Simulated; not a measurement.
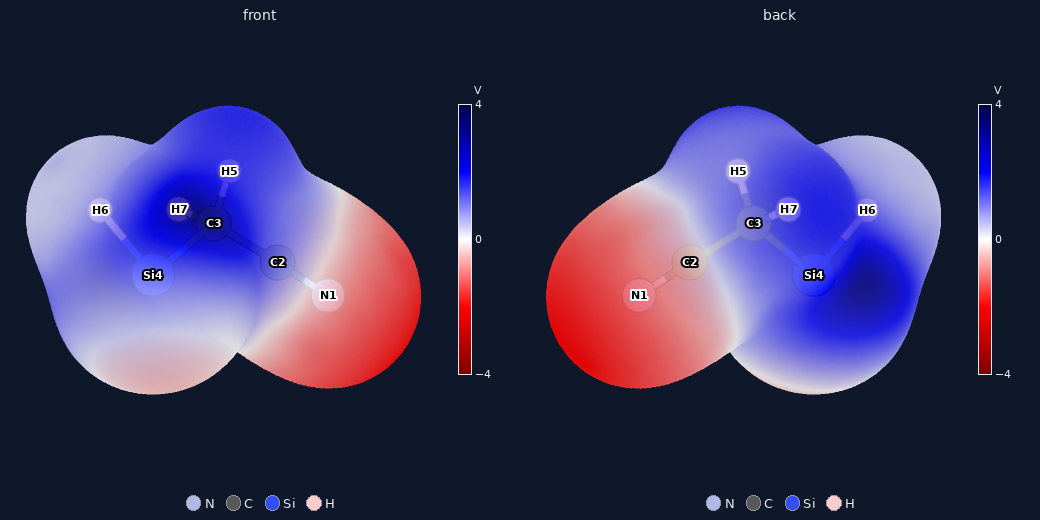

C₂H₃NSi. The molecular electrostatic potential painted on the density surface at 0.002 e/bohr³, seen from the front and from behind; the colour scale runs from red (negative) to blue (positive).

Geometry: PBE0-D4/def2-TZVP.

The calculation used an electronic-structure code, RKS PBE0-D4/def2-TZVPP.

The calculation's input:

```
crystal:
  periodic: [false, false, false]
  atoms:
    - {symbol: N, position_ang: [0.726509, -2.415109, 1.114737]}
    - {symbol: C, position_ang: [0.664114, -1.331717, 0.731063]}
    - {symbol: C, position_ang: [0.536289, 0.017077, 0.239307]}
    - {symbol: Si, position_ang: [-1.214641, 0.491554, -0.422253]}
    - {symbol: H, position_ang: [0.797080, 0.736252, 1.026609]}
    - {symbol: H, position_ang: [-0.728275, 1.900758, -0.758665]}
    - {symbol: H, position_ang: [1.254678, 0.197249, -0.570945]}
basis:
  gaussian: {orbitals: def2-TZVPP}
hamiltonian: {xc: pbe0, dispersion: d4}
output: {orbitals: {seedname: orbitals}}
```

Command:

```sh
dft run in.yaml --threads 2 --pin off --events-out ev --progress --plain --max-ram 4352MiB
```

**Which sites attract a positive test charge, and which a negative one?**

A positive charge is drawn to the negative regions and a negative charge to the positive ones. The most negative region (about −2.0 V) lies over N1, the most positive (about +3.2 V) over Si4. N1 is a likely acceptor of a hydrogen bond.

Time and hardware: the PBE0-D4/def2-TZVPP run behind this (7 atoms in its input) took 2.7 s of wall time on 2 threads of Arm Neoverse V1. The host was shared with other jobs. The program was a development build.
